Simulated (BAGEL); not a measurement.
# C5H11Cl (1-chloro-3-methylbutane): HF/6-31G(d) (density fitting with cc-pvqz-jkfit, spherical functions)

What is the vertical ionisation energy of C5H11Cl (1-chloro-3-methylbutane) at HF/6-31G* (density fitting with cc-pvqz-jkfit, spherical functions)? 

Program for the calculation: BAGEL 1.2.2.

3 further runs of the same task are left out: 2 that didn't finish, 1 set aside as unsound or not needed. Runs told in other sessions of the task aren't counted.

## (1) The molecule

C5H11Cl: 17 atoms, total charge 0, spin state singlet. SMILES: `CC(C)CCCl`. Geometry: relaxed at PBE0-D4/def2-TZVP. This is one conformer, not always the lowest.

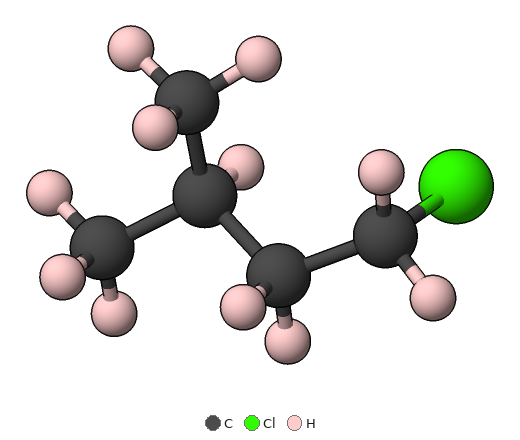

Viewed from a chosen angle; carbon dark grey, chlorine green, hydrogen pink.

## (2) A single-point energy at HF/6-31G(d) (density fitting with cc-pvqz-jkfit, spherical functions)

Contents of hf.json:

```json
{ "bagel" : [

{
  "title" : "molecule",
  "basis" : "6-31gs.json",
  "df_basis" : "cc-pvqz-jkfit",
  "angstrom" : true,
  "geometry" : [
    { "atom" : "C", "xyz" : [   -0.896880,   -1.705110,   -0.179170 ] },
    { "atom" : "C", "xyz" : [   -0.307580,   -0.397520,    0.328420 ] },
    { "atom" : "C", "xyz" : [    1.055590,   -0.627420,    0.963920 ] },
    { "atom" : "C", "xyz" : [   -0.252460,    0.619050,   -0.807720 ] },
    { "atom" : "C", "xyz" : [    0.283370,    1.984940,   -0.448640 ] },
    { "atom" : "Cl", "xyz" : [   -0.706660,    2.796130,    0.802670 ] },
    { "atom" : "H", "xyz" : [   -1.886120,   -1.552830,   -0.618660 ] },
    { "atom" : "H", "xyz" : [   -0.255810,   -2.150630,   -0.947000 ] },
    { "atom" : "H", "xyz" : [   -0.997900,   -2.432310,    0.630000 ] },
    { "atom" : "H", "xyz" : [   -0.977790,    0.003770,    1.096990 ] },
    { "atom" : "H", "xyz" : [    1.782580,   -0.968650,    0.219060 ] },
    { "atom" : "H", "xyz" : [    0.995070,   -1.393480,    1.740590 ] },
    { "atom" : "H", "xyz" : [    1.449030,    0.277500,    1.432190 ] },
    { "atom" : "H", "xyz" : [    0.391220,    0.226790,   -1.607510 ] },
    { "atom" : "H", "xyz" : [   -1.251510,    0.733600,   -1.240160 ] },
    { "atom" : "H", "xyz" : [    0.279160,    2.647430,   -1.313130 ] },
    { "atom" : "H", "xyz" : [    1.296680,    1.938760,   -0.051870 ] }
  ]
},
{ "title" : "hf" },
{ "title" : "print", "file" : "orbitals.molden", "orbitals" : true }

]}
```

The basis set 6-31G* is read from a file made from the Basis Set Exchange's data (not shown).

Started as:

```bash
$ BAGEL_NUM_THREADS=1 BAGEL hf.json > hf.out
```

What it wrote:

```text
* using 1 threads per process

  ===============================================================
  ===============================================================

  *** Geometry ***

  { "atom" : "C", "xyz" : [     -1.694858,     -3.222191,     -0.338582 ] },
  { "atom" : "C", "xyz" : [     -0.581242,     -0.751204,      0.620624 ] },
  { "atom" : "C", "xyz" : [      1.994776,     -1.185652,      1.821545 ] },
  { "atom" : "C", "xyz" : [     -0.477080,      1.169835,     -1.526370 ] },
  { "atom" : "C", "xyz" : [      0.535492,      3.750993,     -0.847807 ] },
  { "atom" : "Cl", "xyz" : [     -1.335394,      5.283920,      1.516826 ] },
  { "atom" : "H", "xyz" : [     -3.564250,     -2.934423,     -1.169098 ] },
  { "atom" : "H", "xyz" : [     -0.483411,     -4.064102,     -1.789571 ] },
  { "atom" : "H", "xyz" : [     -1.885758,     -4.596400,      1.190527 ] },
  { "atom" : "H", "xyz" : [     -1.847755,      0.007124,      2.073011 ] },
  { "atom" : "H", "xyz" : [      3.368588,     -1.830483,      0.413963 ] },
  { "atom" : "H", "xyz" : [      1.880410,     -2.633296,      3.289238 ] },
  { "atom" : "H", "xyz" : [      2.738270,      0.524399,      2.706447 ] },
  { "atom" : "H", "xyz" : [      0.739299,      0.428571,     -3.037754 ] },
  { "atom" : "H", "xyz" : [     -2.365011,      1.386303,     -2.343563 ] },
  { "atom" : "H", "xyz" : [      0.527536,      5.002918,     -2.481456 ] },
  { "atom" : "H", "xyz" : [      2.450370,      3.663725,     -0.098020 ] },

  Number of auxiliary basis functions:     1239

  Since a DF basis is specified, we compute 2- and 3-index integrals:
    o Being stored without compression. Storage requirement is 0.120 GB

  Number of basis functions:      110
  Number of electrons      :       58

    * METHOD: MOLECULE                             2.31

  *** RHF ***

  === Nuclear Repulsion ===
   304.7554113638

      * DIIS with orbital gradients will be used.

  === RHF iteration (6-31gs.json) ===
      0       -655.08104459          0.01187114           0.51
      1       -655.21387028          0.00389161           0.50
      2       -655.22858513          0.00143658           0.48
      3       -655.23052427          0.00016841           0.51
      4       -655.23056022          0.00004845           0.50
      5       -655.23056423          0.00001088           0.47
      6       -655.23056452          0.00000361           0.46
      7       -655.23056456          0.00000121           0.46
      8       -655.23056456          0.00000029           0.45
      9       -655.23056456          0.00000010           0.46
     10       -655.23056456          0.00000003           0.46
     11       -655.23056456          0.00000001           0.46
    * SCF iteration converged.

    * Permanent dipole moment:
           (   -0.415587,     0.515170,     0.568568) a.u.

    * METHOD: HF                                   6.58

    * METHOD: PRINT                                0.02

  ===============================================================
```

Wall time 9.3 s (1 thread of Arm Neoverse V2, shared host); peak memory 0.39 GiB.

## (3) The doublet cation, same level

Contents of input.json:

```json
{ "bagel" : [

{
  "title" : "molecule",
  "basis" : "6-31gs.json",
  "df_basis" : "cc-pvqz-jkfit",
  "angstrom" : "true",
  "geometry" : [
    { "atom" : "C", "xyz" : [   -0.896880,   -1.705110,   -0.179170 ] },
    { "atom" : "C", "xyz" : [   -0.307580,   -0.397520,    0.328420 ] },
    { "atom" : "C", "xyz" : [    1.055590,   -0.627420,    0.963920 ] },
    { "atom" : "C", "xyz" : [   -0.252460,    0.619050,   -0.807720 ] },
    { "atom" : "C", "xyz" : [    0.283370,    1.984940,   -0.448640 ] },
    { "atom" : "Cl", "xyz" : [   -0.706660,    2.796130,    0.802670 ] },
    { "atom" : "H", "xyz" : [   -1.886120,   -1.552830,   -0.618660 ] },
    { "atom" : "H", "xyz" : [   -0.255810,   -2.150630,   -0.947000 ] },
    { "atom" : "H", "xyz" : [   -0.997900,   -2.432310,    0.630000 ] },
    { "atom" : "H", "xyz" : [   -0.977790,    0.003770,    1.096990 ] },
    { "atom" : "H", "xyz" : [    1.782580,   -0.968650,    0.219060 ] },
    { "atom" : "H", "xyz" : [    0.995070,   -1.393480,    1.740590 ] },
    { "atom" : "H", "xyz" : [    1.449030,    0.277500,    1.432190 ] },
    { "atom" : "H", "xyz" : [    0.391220,    0.226790,   -1.607510 ] },
    { "atom" : "H", "xyz" : [   -1.251510,    0.733600,   -1.240160 ] },
    { "atom" : "H", "xyz" : [    0.279160,    2.647430,   -1.313130 ] },
    { "atom" : "H", "xyz" : [    1.296680,    1.938760,   -0.051870 ] }
  ]
},
{ "title" : "uhf", "charge" : 1, "nopen" : 1 },
{ "title" : "print", "file" : "orbitals.molden", "orbitals" : "true" }

]}
```

The basis set 6-31G* is read from a file made from the Basis Set Exchange's data (not shown).

Started as:

```bash
$ BAGEL_NUM_THREADS=1 BAGEL input.json > input.out
```

What it wrote:

```text
* using 1 threads per process

  ===============================================================
  ===============================================================

  *** Geometry ***

  { "atom" : "C", "xyz" : [     -1.694858,     -3.222191,     -0.338582 ] },
  { "atom" : "C", "xyz" : [     -0.581242,     -0.751204,      0.620624 ] },
  { "atom" : "C", "xyz" : [      1.994776,     -1.185652,      1.821545 ] },
  { "atom" : "C", "xyz" : [     -0.477080,      1.169835,     -1.526370 ] },
  { "atom" : "C", "xyz" : [      0.535492,      3.750993,     -0.847807 ] },
  { "atom" : "Cl", "xyz" : [     -1.335394,      5.283920,      1.516826 ] },
  { "atom" : "H", "xyz" : [     -3.564250,     -2.934423,     -1.169098 ] },
  { "atom" : "H", "xyz" : [     -0.483411,     -4.064102,     -1.789571 ] },
  { "atom" : "H", "xyz" : [     -1.885758,     -4.596400,      1.190527 ] },
  { "atom" : "H", "xyz" : [     -1.847755,      0.007124,      2.073011 ] },
  { "atom" : "H", "xyz" : [      3.368588,     -1.830483,      0.413963 ] },
  { "atom" : "H", "xyz" : [      1.880410,     -2.633296,      3.289238 ] },
  { "atom" : "H", "xyz" : [      2.738270,      0.524399,      2.706447 ] },
  { "atom" : "H", "xyz" : [      0.739299,      0.428571,     -3.037754 ] },
  { "atom" : "H", "xyz" : [     -2.365011,      1.386303,     -2.343563 ] },
  { "atom" : "H", "xyz" : [      0.527536,      5.002918,     -2.481456 ] },
  { "atom" : "H", "xyz" : [      2.450370,      3.663725,     -0.098020 ] },

  Number of auxiliary basis functions:     1239

  Since a DF basis is specified, we compute 2- and 3-index integrals:
    o Being stored without compression. Storage requirement is 0.120 GB

  Number of basis functions:      110
  Number of electrons      :       58

    * METHOD: MOLECULE                             2.30

  *** Open-shell HF ***

  === Nuclear Repulsion ===
   304.7554113638

      * DIIS with orbital gradients will be used.

  === UHF iteration (6-31gs.json) ===
      0       -654.67888869          0.02249330           0.94
      1       -654.80898891          0.00799771           0.92
      2       -654.82942538          0.00469918           0.93
      3       -654.83814244          0.00174491           0.94
      4       -654.84795349          0.00168662           0.94
      5       -654.85254422          0.00153180           0.92
      6       -654.86152790          0.00245716           0.91
      7       -654.86172254          0.00115600           0.95
      8       -654.86417935          0.00028277           0.91
      9       -654.86426668          0.00010462           0.90
     10       -654.86429667          0.00010366           0.91
     11       -654.86432234          0.00004370           0.90
     12       -654.86433315          0.00003023           0.91
     13       -654.86433908          0.00002090           0.91
     14       -654.86434172          0.00001935           0.92
     15       -654.86434359          0.00001915           0.91
     16       -654.86434540          0.00001911           0.92
     17       -654.86434822          0.00001905           0.89
     18       -654.86435798          0.00001887           0.90
     19       -654.86439459          0.00001833           0.91
     20       -654.86441229          0.00001800           0.91
     21       -654.86443983          0.00001687           0.88
     22       -654.86449964          0.00014788           0.90
     23       -654.86452231          0.00012673           0.89
     24       -654.86453463          0.00011658           0.90
     25       -654.86458538          0.00002933           0.90
     26       -654.86461701          0.00005515           0.88
     27       -654.86462960          0.00000834           0.91
     28       -654.86464783          0.00002612           0.92
     29       -654.86465348          0.00001771           0.91
     30       -654.86465458          0.00001511           0.93
     31       -654.86465670          0.00000435           0.91
     32       -654.86465701          0.00000084           0.92
     33       -654.86465714          0.00000049           0.92
     34       -654.86465718          0.00000042           0.90
     35       -654.86465719          0.00000023           0.90
     36       -654.86465721          0.00000015           0.92
     37       -654.86465722          0.00000010           0.92
     38       -654.86465722          0.00000006           0.90
     39       -654.86465722          0.00000004           0.90
     40       -654.86465722          0.00000002           0.94
     41       -654.86465722          0.00000001           0.92
     42       -654.86465722          0.00000001           0.94
    * SCF iteration converged.

    * S^2 (UHF) is 0.7583

    * Permanent dipole moment:
           (   -0.005329,    -2.073473,     0.233235) a.u.

    * METHOD: UHF                                 40.13

    * METHOD: PRINT                                0.02

  ===============================================================
```

Wall time 43 s (1 thread of Arm Neoverse V2, shared host); peak memory 0.39 GiB.

## (4) What came out

At HF/6-31G* (density fitting with cc-pvqz-jkfit, spherical functions):

| quantity | value |
| --- | --- |
| singlet C5H11Cl: total energy | -655.23056 Eh |
| singlet C5H11Cl: dipole moment | 2.22 D |
| singlet C5H11Cl: HOMO energy | -11.53 eV |
| singlet C5H11Cl: LUMO energy | 5.54 eV |
| singlet C5H11Cl: HOMO–LUMO gap | 17.08 eV |
| doublet cation: total energy | -654.86466 Eh |
| doublet cation: ⟨S²⟩ | 0.758 |
| vertical ionisation energy (to the doublet cation) | 9.957 eV |

The vertical ionisation energy comes to 9.96 eV (961 kJ/mol). −ε(HOMO) before ionisation, 11.53 eV, is 1.58 eV above this ionisation energy.
